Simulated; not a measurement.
## Geometry relaxation, with input and output: CH₄Si

The run: geometry relaxation of CH₄Si. Method and program: wB97X-V/def2-SVP, RKS.

Figures and captions count atoms from 1; the log counts them from 0 in places.

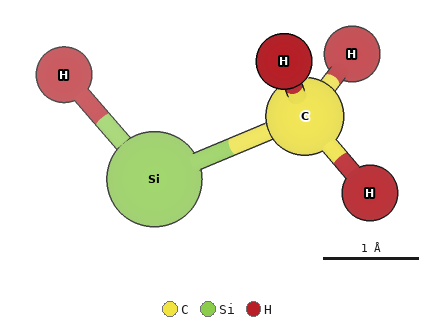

The starting structure (ball-and-stick view, seen at a tilt).

The input
```yaml
crystal:
  periodic: [false, false, false]
  atoms:
    - symbol: C
      position_ang: [-0.653500, 0.389500, -0.298000]
    - symbol: Si
      position_ang: [0.917400, -0.594100, -0.104100]
    - symbol: H
      position_ang: [-1.444900, -0.207800, -0.754100]
    - symbol: H
      position_ang: [-0.470200, 1.260900, -0.931700]
    - symbol: H
      position_ang: [-1.000700, 0.738300, 0.679600]
    - symbol: H
      position_ang: [2.011300, 0.226000, 0.498700]
basis:
  gaussian: {orbitals: def2-SVP}
hamiltonian: {xc: {name: wB97X-V}}
relax: {}
```

Launched with:
```bash
dft run in.yaml --threads 1 --pin off --max-ram 3480MiB --events-out events.jsonl --progress --plain --runs-dir runs
```

Log
```
The last accepted step is kept in runs//last_step.txt (removed where the run ends without a failure and the disk answers)
Functional definition: wB97X-V
  name "wB97X-V"
  parameter omega = 0.3/bohr
  parameter cx = 0.167
  parameter cx1 = 0.603
  parameter cx2 = 1.194
  parameter css0 = 0.556
  parameter css1 = -0.257
  parameter cos0 = 1.219
  parameter cos1 = -1.850
  parameter b = 6.0
  parameter c = 0.01
  exchange = spin_sum(e_x_unif_sr(omega)*poly(b97_u_x, 1 - cx, cx1, cx2)) + cx*exact_x_sr(omega) + exact_x_lr(omega)
  correlation = spin_sum(e_c_pw_same_spin*poly(b97_u_same, css0, css1))
      + integral(e_c_pw_opposite_spin*poly(b97_u_opposite, cos0, cos1)) + vv10(b, c)
552 factors; integrals over basis functions are off by at most 4.1e-4 eV
217 factors; integrals over basis functions are off by at most 5.4e-7 eV
mean field evaluation 1: about -8970.8429 eV, gradient 2.8e1 eV
mean field evaluation 2: about -8971.7790 eV, gradient 2.0e1 eV
mean field evaluation 4: about -8972.7655 eV, gradient 2.5e-1 eV
mean field evaluation 8: about -8972.7685 eV, gradient 3.4e-3 eV
mean field -8972.76852946 eV, -329.7431614965 hartree, gradient 3.6e-5 eV, S^2 0.000000; 0 other end points of the search recorded, 0 dependent functions left out
the calculation of the forces begins
reference -8972.76852807 eV, -329.7431614458 hartree; 12, 12 occupied and 40, 40 virtual orbitals, 552 factors
relax step   1: F+E_penalty+E_count = -8972.76852946 eV  Δ(F+E_penalty+E_count) = +0.000e0 eV  max|allowed force component| = 2.133e0 eV/Å  Δτ_max = 0.0000 Å  (23 SCF iters, accepted)
these checks for a lower state are left out or cut short: starts, cluster_reference, orbital_swaps, neighbouring_geometries, increment
552 factors; integrals over basis functions are off by at most 4.6e-4 eV
217 factors; integrals over basis functions are off by at most 5.4e-7 eV
mean field evaluation 16: about -8972.9914 eV, gradient 7.8e-2 eV
mean field -8972.99148408 eV, -329.7513549280 hartree, gradient 3.2e-5 eV, S^2 0.000000; 0 other end points of the search recorded, 0 dependent functions left out
the calculation of the forces begins
reference -8972.99148270 eV, -329.7513548772 hartree; 12, 12 occupied and 40, 40 virtual orbitals, 552 factors
relax step   2: F+E_penalty+E_count = -8972.99148408 eV  Δ(F+E_penalty+E_count) = -2.230e-1 eV  max|allowed force component| = 4.545e-1 eV/Å  Δτ_max = 0.1957 Å  (27 SCF iters, accepted)
these checks for a lower state are left out or cut short: starts, cluster_reference, orbital_swaps, neighbouring_geometries, increment
552 factors; integrals over basis functions are off by at most 4.6e-4 eV
217 factors; integrals over basis functions are off by at most 5.3e-7 eV
mean field -8973.01063500 eV, -329.7520587113 hartree, gradient 1.2e-5 eV, S^2 0.000000; 0 other end points of the search recorded, 0 dependent functions left out
the calculation of the forces begins
reference -8973.01063362 eV, -329.7520586605 hartree; 12, 12 occupied and 40, 40 virtual orbitals, 552 factors
relax step   3: F+E_penalty+E_count = -8973.01063500 eV  Δ(F+E_penalty+E_count) = -1.915e-2 eV  max|allowed force component| = 1.699e-1 eV/Å  Δτ_max = 0.0353 Å  (25 SCF iters, accepted)
these checks for a lower state are left out or cut short: starts, cluster_reference, orbital_swaps, neighbouring_geometries, increment
552 factors; integrals over basis functions are off by at most 4.5e-4 eV
217 factors; integrals over basis functions are off by at most 5.2e-7 eV
mean field -8973.01230805 eV, -329.7521201948 hartree, gradient 1.8e-5 eV, S^2 0.000000; 0 other end points of the search recorded, 0 dependent functions left out
the calculation of the forces begins
reference -8973.01230667 eV, -329.7521201440 hartree; 12, 12 occupied and 40, 40 virtual orbitals, 552 factors
relax step   4: F+E_penalty+E_count = -8973.01230805 eV  Δ(F+E_penalty+E_count) = -1.673e-3 eV  max|allowed force component| = 3.823e-1 eV/Å  Δτ_max = 0.0217 Å  (26 SCF iters, accepted)
these checks for a lower state are left out or cut short: starts, cluster_reference, orbital_swaps, neighbouring_geometries, increment
552 factors; integrals over basis functions are off by at most 4.4e-4 eV
217 factors; integrals over basis functions are off by at most 5.1e-7 eV
mean field evaluation 32: about -8973.0140 eV, gradient 1.3e-5 eV
mean field -8973.01397513 eV, -329.7521814589 hartree, gradient 1.5e-5 eV, S^2 0.000000; 0 other end points of the search recorded, 0 dependent functions left out
the calculation of the forces begins
reference -8973.01397376 eV, -329.7521814083 hartree; 12, 12 occupied and 40, 40 virtual orbitals, 552 factors
relax step   5: F+E_penalty+E_count = -8973.01397513 eV  Δ(F+E_penalty+E_count) = -1.667e-3 eV  max|allowed force component| = 2.010e-1 eV/Å  Δτ_max = 0.0610 Å  (25 SCF iters, accepted)
these checks for a lower state are left out or cut short: starts, cluster_reference, orbital_swaps, neighbouring_geometries, increment
552 factors; integrals over basis functions are off by at most 4.5e-4 eV
217 factors; integrals over basis functions are off by at most 5.1e-7 eV
mean field -8973.01795301 eV, -329.7523276432 hartree, gradient 2.0e-5 eV, S^2 0.000000; 0 other end points of the search recorded, 0 dependent functions left out
the calculation of the forces begins
reference -8973.01795163 eV, -329.7523275925 hartree; 12, 12 occupied and 40, 40 virtual orbitals, 552 factors
relax step   6: F+E_penalty+E_count = -8973.01795301 eV  Δ(F+E_penalty+E_count) = -3.978e-3 eV  max|allowed force component| = 1.693e-2 eV/Å  Δτ_max = 0.0298 Å  (26 SCF iters, accepted)
these checks for a lower state are left out or cut short: starts, cluster_reference, orbital_swaps, neighbouring_geometries, increment
552 factors; integrals over basis functions are off by at most 4.5e-4 eV
217 factors; integrals over basis functions are off by at most 5.1e-7 eV
mean field -8973.01800292 eV, -329.7523294772 hartree, gradient 3.5e-5 eV, S^2 0.000000; 0 other end points of the search recorded, 0 dependent functions left out
the calculation of the forces begins
reference -8973.01800154 eV, -329.7523294265 hartree; 12, 12 occupied and 40, 40 virtual orbitals, 552 factors
relax step   7: F+E_penalty+E_count = -8973.01800292 eV  Δ(F+E_penalty+E_count) = -4.991e-5 eV  max|allowed force component| = 3.170e-3 eV/Å  Δτ_max = 0.0029 Å  (20 SCF iters, accepted)
```

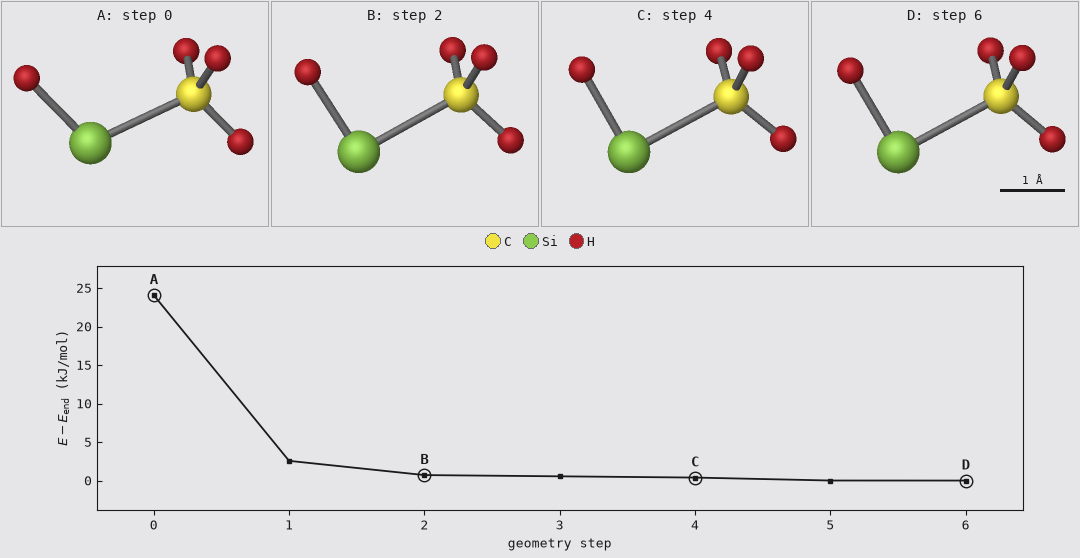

Frames of the relaxation (ball-and-stick view, seen at an oblique angle) above the curves, on which the letters mark them (the first geometry is step 0 here and step 1 in the log).

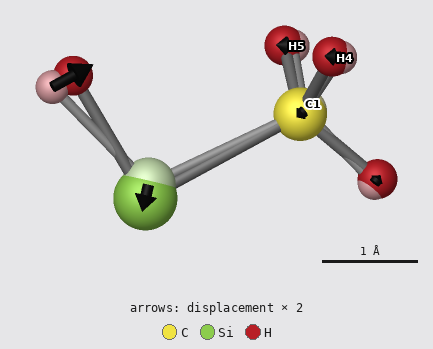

Start (faint) and end (solid) with the displacements as black arrows, magnified 2 times (ball-and-stick view, seen at an oblique angle). The two geometries are laid on each other by the best rigid fit. The energy falls by 24.1 kJ/mol in 6 geometry steps. The largest force component goes from 2.1 to 0.0032 eV/Å. The largest move after the best rigid fit is that of H6, 0.26 Å. By element the largest moves are H 0.26 Å, Si 0.15 Å, C 0.05 Å. Among the contacts that change: C1–Si2 1.864 → 1.904 Å, Si2–H6 1.494 → 1.532 Å, C1–H4 1.093 → 1.107 Å, C1–H3 1.091 → 1.101 Å. Among the angles that change: C1–Si2–H6 111.7° → 94.6°, H4–C1–H5 108.5° → 105.5°, Si2–C1–H3 111.5° → 113.8°. (Atoms are counted from 1 in the order of the input.)

```
552 factors; integrals over basis functions are off by at most 4.5e-4 eV
217 factors; integrals over basis functions are off by at most 5.1e-7 eV
mean field -8973.01800292 eV, -329.7523294772 hartree, gradient 3.5e-5 eV, S^2 0.000000; 1 other end points of the search recorded, 0 dependent functions left out
the calculation of the forces begins
reference -8973.01800154 eV, -329.7523294265 hartree; 12, 12 occupied and 40, 40 virtual orbitals, 552 factors
Total energy: -8973.01800154 eV, -329.7523294265 hartree
Atom 0 at    -0.613448     0.354252    -0.298605 Å, force    -0.000706    -0.001309    -0.001399 eV/Å
Atom 1 at     0.941517    -0.733342    -0.145819 Å, force    -0.002517    -0.000408    -0.001016 eV/Å
Atom 2 at    -1.475998    -0.164446    -0.745394 Å, force    -0.000099     0.000390     0.000136 eV/Å
Atom 3 at    -0.386891     1.253316    -0.903490 Å, force    -0.000577    -0.000679     0.001173 eV/Å
Atom 4 at    -0.905706     0.734742     0.699110 Å, force     0.000728     0.000415    -0.000732 eV/Å
Atom 5 at     1.799927     0.368278     0.484599 Å, force     0.003170     0.001591     0.001837 eV/Å
Dipole moment:    -0.154433     0.189424     0.011011 e Å
```

Trajectory as extended XYZ (Å, eV, eV/Å), 7 frames, from step=1 to step=7
```
6
Properties=species:S:1:pos:R:3:forces:R:3 step=1 energy=-8972.76853
C    -0.6535    0.3895   -0.2980    0.2644   0.4794   0.2528
Si    0.9174   -0.5941   -0.1041    0.2433  -2.1332  -0.5837
H    -1.4449   -0.2078   -0.7541   -0.1166  -0.2760  -0.1142
H    -0.4702    1.2609   -0.9317   -0.0568   0.5200  -0.1530
H    -1.0007    0.7383    0.6796   -0.1985   0.3273   0.3004
H     2.0113    0.2260    0.4987   -0.1358   1.0826   0.2976
6
Properties=species:S:1:pos:R:3:forces:R:3 step=2 energy=-8972.99148
C    -0.6038    0.3865   -0.2841   -0.2520  -0.2764  -0.1734
Si    0.9154   -0.7361   -0.1494    0.4545   0.2665   0.2319
H    -1.4151   -0.1984   -0.7401   -0.2305   0.0974  -0.0393
H    -0.4292    1.2749   -0.9143    0.1176   0.0901   0.0027
H    -0.9574    0.7509    0.6957    0.0872   0.0485   0.1028
H     1.8495    0.3350    0.4826   -0.1767  -0.2260  -0.1247
6
Properties=species:S:1:pos:R:3:forces:R:3 step=3 energy=-8973.01064
C    -0.6117    0.3731   -0.2916   -0.1140  -0.1605  -0.0936
Si    0.9307   -0.7300   -0.1428    0.1699   0.0819   0.0815
H    -1.4471   -0.1846   -0.7454   -0.0451   0.0713   0.0103
H    -0.4157    1.2675   -0.9106    0.0602   0.0407   0.0130
H    -0.9411    0.7443    0.6963    0.0530   0.0279   0.0458
H     1.8442    0.3425    0.4844   -0.1241  -0.0613  -0.0570
6
Properties=species:S:1:pos:R:3:forces:R:3 step=4 energy=-8973.01231
C    -0.6150    0.3598   -0.2987    0.2432   0.3823   0.2165
Si    0.9362   -0.7316   -0.1484    0.0920   0.0377   0.0413
H    -1.4537   -0.1786   -0.7409   -0.3341  -0.1329  -0.1583
H    -0.4081    1.2668   -0.9079    0.0039  -0.1650   0.0643
H    -0.9241    0.7470    0.6972    0.0686  -0.0991  -0.1306
H     1.8241    0.3494    0.4891   -0.0736  -0.0230  -0.0332
6
Properties=species:S:1:pos:R:3:forces:R:3 step=5 energy=-8973.01397
C    -0.6152    0.3462   -0.3018   -0.0869   0.0175  -0.0211
Si    0.9320   -0.7304   -0.1488    0.2010  -0.0720   0.0417
H    -1.4895   -0.1567   -0.7469    0.0498   0.0300   0.0252
H    -0.3636    1.2417   -0.8993   -0.0599   0.0610  -0.0323
H    -0.8817    0.7239    0.7025   -0.0762   0.0434   0.0210
H     1.7774    0.3882    0.4846   -0.0277  -0.0799  -0.0346
6
Properties=species:S:1:pos:R:3:forces:R:3 step=6 energy=-8973.01795
C    -0.6143    0.3534   -0.2989    0.0139   0.0109   0.0061
Si    0.9417   -0.7324   -0.1454   -0.0033  -0.0169  -0.0064
H    -1.4782   -0.1626   -0.7458    0.0028  -0.0118  -0.0018
H    -0.3853    1.2518   -0.9038   -0.0067   0.0049   0.0062
H    -0.9049    0.7332    0.6995   -0.0023   0.0078  -0.0050
H     1.8004    0.3693    0.4847   -0.0044   0.0052   0.0009
6
Properties=species:S:1:pos:R:3:forces:R:3 step=7 energy=-8973.01800
C    -0.6134    0.3543   -0.2986   -0.0007  -0.0013  -0.0014
Si    0.9415   -0.7333   -0.1458   -0.0025  -0.0004  -0.0010
H    -1.4760   -0.1644   -0.7454   -0.0001   0.0004   0.0001
H    -0.3869    1.2533   -0.9035   -0.0006  -0.0007   0.0012
H    -0.9057    0.7347    0.6991    0.0007   0.0004  -0.0007
H     1.7999    0.3683    0.4846    0.0032   0.0016   0.0018
```

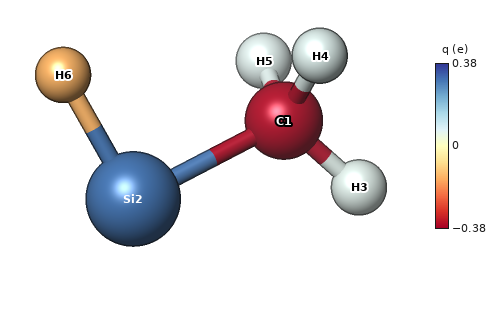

Mulliken charges, as the colour of each atom (ball-and-stick view, seen at a tilt; atoms are numbered from 1 in the order of the input). By element: C −0.36, Si +0.30 and H −0.14 to +0.07 e.

Summary

| quantity | value |
| --- | --- |
| outcome | converged |
| total energy | −329.752329 hartree |
| basis functions | 52 |
| largest force | 0.004 eV/Å |
| SCF solution under orbital rotations | stable |
| dipole moment | 1.18 D |
| hardware | 1 thread of Arm Neoverse V2, 24 GiB of memory available, shared host |
| wall time | 23 s |
| peak memory | 0.13 GiB |
